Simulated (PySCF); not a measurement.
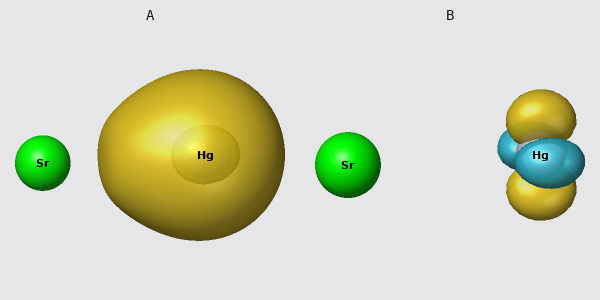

Figure 1: SrHg (charge +1, doublet). Two frontier α-spin orbitals, each drawn at the value that holds 80 % of its norm (yellow and cyan are the two phases), in no order; of a degenerate pair one member is drawn.

Core potentials replace the inner electrons of Sr and Hg.

Method: PySCF, PBE0/def2-SVP, non-relativistic Hamiltonian with scalar-relativistic core potentials where named, at a bond length of 3.517 Å.

### Name the orbitals and rank them from lowest to highest energy.

Orbital B: δ, occupied in this spin, −16.19 eV; almost wholly on Hg.
Orbital A: σ, occupied in this spin, −12.23 eV; mainly on Hg (95 %).
